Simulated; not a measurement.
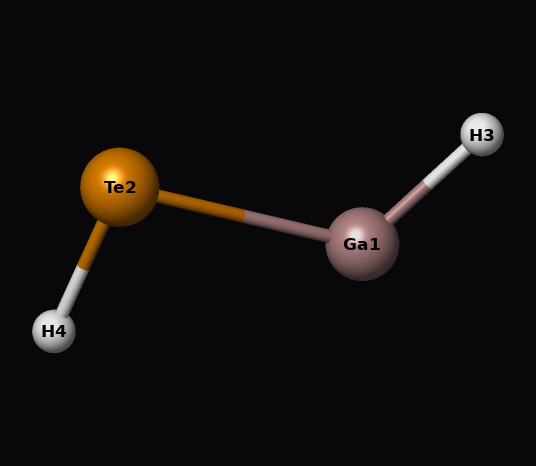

State: neutral, doublet. Computed geometry: PBE0-D4/def2-TZVP optimisation. No frequency run is at hand to confirm it as a minimum.

Estimate the angles Te2–Ga1–H3, Ga1–Te2–H4.

```
     angle  degrees
Te2–Ga1–H3    116.6
Ga1–Te2–H4     92.2
```

Time and hardware: the PBE0-D4/def2-TZVP relaxation behind this (4 atoms in its input) took 30 s on 2 threads of Arm Neoverse V1. The host was shared, and the program was a development build.
